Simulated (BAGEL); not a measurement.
# RASCI/def2-SVP (density fitting with svp-jkfit, max holes 1, max particles 1, ras first 17, ras sizes (5, 5, 3)) run of AlCl2 (SMILES [Cl][Al][Cl])

Aim: the energy difference between two shapes of AlCl2 at RASCI/def2-SVP (density fitting with svp-jkfit, max holes 1, max particles 1, ras first 17, ras sizes (5, 5, 3)), from 2 runs. 

Program for the calculation: BAGEL 1.2.2.

7 further runs of the same task are left out: 5 that didn't finish, 2 set aside as unsound or not needed.

## (1) The system as given

AlCl2: 3 atoms, total charge 0, spin state doublet. SMILES: `[Cl][Al][Cl]`. Geometry: relaxed at PBE0-D4/def2-TZVP.

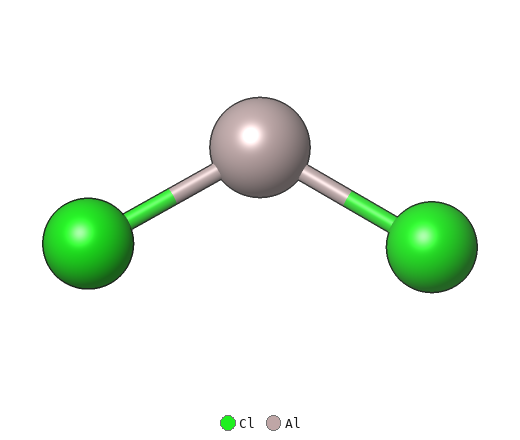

Viewed from a chosen angle; chlorine green, aluminium light grey.

## (2) A single-point energy at RASCI/def2-SVP (density fitting with svp-jkfit, max holes 1, max particles 1, ras first 17, ras sizes (5, 5, 3))

File rasci.json:

```json
{ "bagel": [

{
  "title": "molecule",
  "basis": "svp",
  "df_basis": "svp-jkfit",
  "angstrom": "true",
  "geometry": [
    { "atom": "Cl", "xyz": [       1.374800,       0.868300,       0.838700 ] },
    { "atom": "Al", "xyz": [      -0.432100,       0.520700,      -0.177200 ] },
    { "atom": "Cl", "xyz": [      -0.953600,      -1.453800,      -0.674700 ] }
  ]
},

{
  "title": "hf",
  "charge": 1
},

{
  "title": "ras",
  "nstate": 3,
  "active": [[17, 18, 19, 20, 21], [22, 23, 24, 25, 26], [27, 28, 29]],
  "max_holes": 1,
  "max_particles": 1,
  "nspin": 1,
  "thresh": 1.0e-7
}

]}
```

The run is started by

```bash
$ BAGEL_NUM_THREADS=1 BAGEL rasci.json > rasci.out
```

Log:

```text
* using 1 threads per process

  ===============================================================
  ===============================================================

  *** Geometry ***

  { "atom" : "Cl", "xyz" : [      2.597995,      1.640849,      1.584913 ] },
  { "atom" : "Al", "xyz" : [     -0.816551,      0.983980,     -0.334859 ] },
  { "atom" : "Cl", "xyz" : [     -1.802043,     -2.747284,     -1.274998 ] },

  Number of auxiliary basis functions:      384

  Since a DF basis is specified, we compute 2- and 3-index integrals:
    o Being stored without compression. Storage requirement is 0.009 GB

  Number of basis functions:       54
  Number of electrons      :       47

    * METHOD: MOLECULE                             0.16

  *** RHF ***

  === Nuclear Repulsion ===
   153.5261948265

      * DIIS with orbital gradients will be used.

[... 6 lines left out ...]
    * SCF iteration converged.
[... 1 line left out ...]
    * Permanent dipole moment:
[... 210 lines left out ...]
     * ci vector   1, <S^2> = 0.7500, E =    -1160.53682362
       22222-22.a.-...     0.9844977192
       2a222-22ba.-...    -0.0643967676
       2a222-22ab.-...    -0.0612511405
       2222a-222..-...    -0.0581375348

     * ci vector   2, <S^2> = 0.7500, E =    -1160.45417228
       22222-2a2..-...    -0.8767615731
       22222-2aa..-b..     0.2067240901
       22222-2ab..-a..     0.2043274684
       22222-2a.2.-...     0.2012741369
       222a2-22b.a-...     0.1189210238
       222a2-22a.b-...     0.1042457719
       22222-22..a-...     0.1035480847
       22b22-2a2.a-...    -0.0775568361
       22a22-2a2.b-...     0.0767925193
       2222b-2a2a.-...    -0.0679781373
       2222a-2a2b.-...     0.0639439481
       2b222-2a2..-.a.    -0.0636199223
       2a222-2a2..-.b.     0.0635420438
       22222-2aa..-.b.     0.0626123153
       22222-2a..2-...     0.0584947582
       22222-2.2.a-...    -0.0564343190
       22222-2ab..-.a.     0.0558370909
       222a2-2b2..-a..     0.0510669296

    * METHOD: RAS                                  1.24

  ===============================================================
```

Wall time 2.2 s (1 thread of Arm Neoverse N1, shared host).

The roots found:

| excited state | energy (eV) |
| --- | --- |
| 1 | 3.485 |
| 2 | 5.734 |

## (3) The distorted shape, same level

File input.json:

```json
{ "bagel": [

{
  "title": "molecule",
  "basis": "svp",
  "df_basis": "svp-jkfit",
  "angstrom": true,
  "geometry": [
    { "atom": "Cl", "xyz": [       1.350427,       0.785815,       0.840611 ] },
    { "atom": "Al", "xyz": [      -0.389273,       0.569202,      -0.222336 ] },
    { "atom": "Cl", "xyz": [      -1.159361,      -1.330791,      -0.575897 ] }
  ]
},

{ "title": "hf", "charge": 1 },

{ "title": "ras", "nstate": 3, "active": [[17, 18, 19, 20, 21], [22, 23, 24, 25, 26], [27, 28, 29]], "max_holes": 1, "max_particles": 1, "nspin": 1, "thresh": 1.0e-7 }

]}
```

The run is started by

```bash
$ BAGEL_NUM_THREADS=1 BAGEL input.json > input.out
```

Log:

```text
* using 1 threads per process

  ===============================================================
  ===============================================================

  *** Geometry ***

  { "atom" : "Cl", "xyz" : [      2.551937,      1.484975,      1.588525 ] },
  { "atom" : "Al", "xyz" : [     -0.735619,      1.075636,     -0.420154 ] },
  { "atom" : "Cl", "xyz" : [     -2.190875,     -2.514831,     -1.088288 ] },

  Number of auxiliary basis functions:      384

  Since a DF basis is specified, we compute 2- and 3-index integrals:
    o Being stored without compression. Storage requirement is 0.009 GB

  Number of basis functions:       54
  Number of electrons      :       47

    * METHOD: MOLECULE                             0.16

  *** RHF ***

  === Nuclear Repulsion ===
   156.0268183931

      * DIIS with orbital gradients will be used.

[... 6 lines left out ...]
    * SCF iteration converged.
[... 1 line left out ...]
    * Permanent dipole moment:
[... 222 lines left out ...]
     * ci vector   0, <S^2> = 0.7500, E =    -1160.66319035
       22222-22a..-...     0.9855658997
       2a222-222..-...     0.0812918419
       222a2-222..-...    -0.0710065146

     * ci vector   1, <S^2> = 0.7500, E =    -1160.53602938
       22222-22.a.-...    -0.9856142808
       2a222-22ba.-...    -0.0587092920
       2a222-22ab.-...    -0.0578157049
       2222a-222..-...    -0.0544493839

     * ci vector   2, <S^2> = 0.7500, E =    -1160.44363373
       22222-2a2..-...     0.8636936874
       22222-2aa..-b..    -0.2125797738
       22222-2ab..-a..    -0.2053343498
       22222-2a.2.-...    -0.2033688934
       22222-22..a-...     0.1675769516
       222a2-22b.a-...    -0.1175478115
       222a2-22a.b-...    -0.1027004185
       22b22-2a2.a-...    -0.0727374696
       22a22-2a2.b-...     0.0714012309
       2222b-2a2a.-...    -0.0666970589
       2222a-2a2b.-...     0.0628168904
       2b222-2a2..-.a.    -0.0619063137
       2a222-2a2..-.b.     0.0609716617
       22222-2.2.a-...    -0.0569265801
       22222-2a..2-...    -0.0555910359
       22222-b2aa.-...    -0.0508123636

    * METHOD: RAS                                  1.36

  ===============================================================
```

Run time: 2.3 s. Hardware: 1 thread of Arm Neoverse N1, shared host.

The roots found:

| excited state | energy (eV) |
| --- | --- |
| 1 | 3.460 |
| 2 | 5.974 |

## (4) What came out

At RASCI/def2-SVP (density fitting with svp-jkfit, max holes 1, max particles 1, ras first 17, ras sizes (5, 5, 3)):

| quantity | value |
| --- | --- |
| first shape: energy of the lowest of 3 roots | -1160.66488 Eh |
| first shape: lowest excitation energy | 3.48 eV |
| distorted shape: energy of the lowest of 3 roots | -1160.66319 Eh |
| distorted shape: lowest excitation energy | 3.46 eV |
| energy change with the atoms displaced | 0.046 eV |

In words: With the atoms displaced the energy rises by 0.05 eV (4.4 kJ/mol). The first shape isn't relaxed at this level, so the change isn't measured from a minimum.
